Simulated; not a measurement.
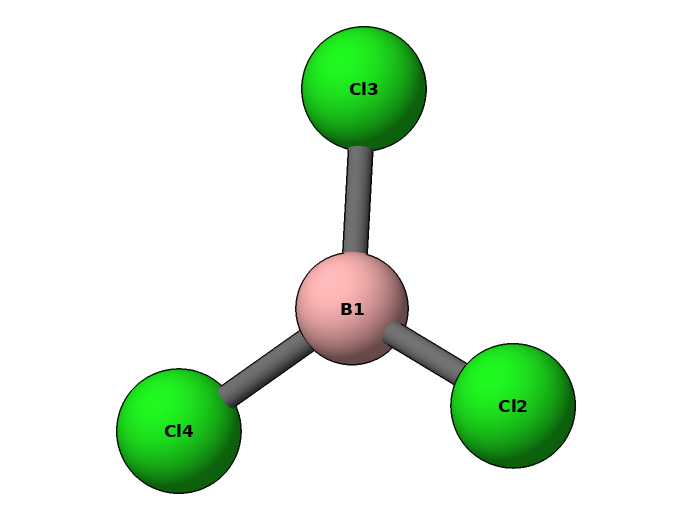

The questions are on Mulliken charges. The geometry was computed by an optimisation with PBE0-D4/def2-TZVP. Method: RKS PBE0-D4/def2-TZVP.

Give the Mulliken charges atom by atom.

```
atom  value (e)
  B1       0.23
 Cl2      −0.08
 Cl3      −0.08
 Cl4      −0.08
```

Mulliken values depend strongly on the basis set and can even reverse the polarity of a bond.

Time and hardware: the PBE0-D4/def2-TZVP vibrational analysis behind this (4 atoms in its input) took 9.1 s of wall time on 4 threads of AMD EPYC 7R13. The host was shared, so the time is rough. The program was a development build.
